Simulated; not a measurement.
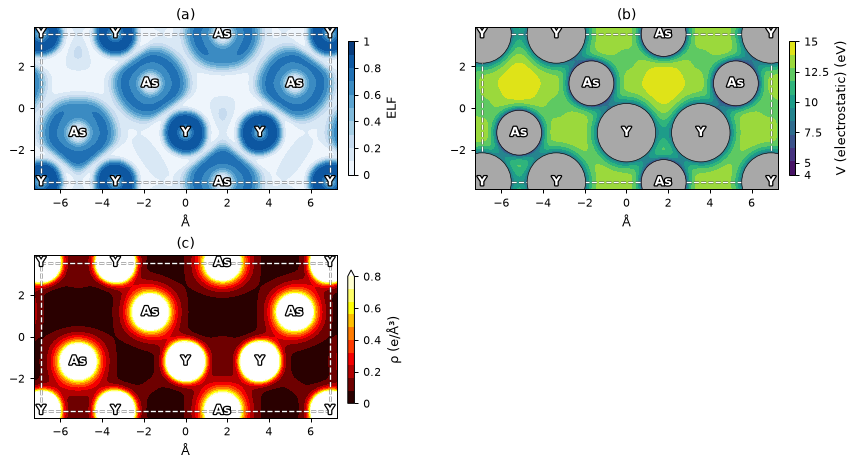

Figure 1: YAs. (a) ELF; (b) electrostatic potential (local pseudopotential plus Hartree) felt by an electron; (c) valence electron density on the (110) plane of the conventional cell. Grey discs cover the atomic cores in the potential map.

Space group P6₃/mmc; a generated structure, not necessarily the stable one.

The calculation used DFT PBE, scalar-relativistic, plane waves, PAW.

The density is the valence pseudo-density of a PAW calculation; it isn't the true density close to the nuclei.

### What do the fields say about this system?

The section cuts through Y and As sites.
Y–As (2.90 Å): the density is about 0.25 e/Å³ at the midpoint; the ELF is about 0.35 at the midpoint and 0.20 at its lowest between the atoms.
Y–As (2.96 Å): ρ is about 0.23 e/Å³ halfway; the ELF peaks at about 0.75 in the valence shell of As, 1.1 Å from its nucleus, and is about 0.40 at the midpoint.
Between the atoms the lowest density in this plane is 0.03 e/Å³.
The features right at Y lie inside the PAW spheres, where the map follows smoothed inner orbitals and isn't to be read closely.
Outside the cores the potential energy rises away from the atoms and is highest about 2.3 Å from the nearest atoms; its zero is arbitrary.

### How much charge does the calculation move between the atoms?

Electrons move from Y towards As. Bader charges: Y +1.71 and As −1.75 to −1.68 e.

Timing: the PBE single point behind this (8 atoms in its input) took 2.2 min on one thread of Intel Xeon Platinum 8488C (Sapphire Rapids), with a peak memory of 1.3 GiB. The command was `dft run input.yaml --threads 1 --pin off --max-ram 2560MiB --backend cpu --events-out ev --progress --plain --runs-dir out`. The host was shared, and the program was a development build.
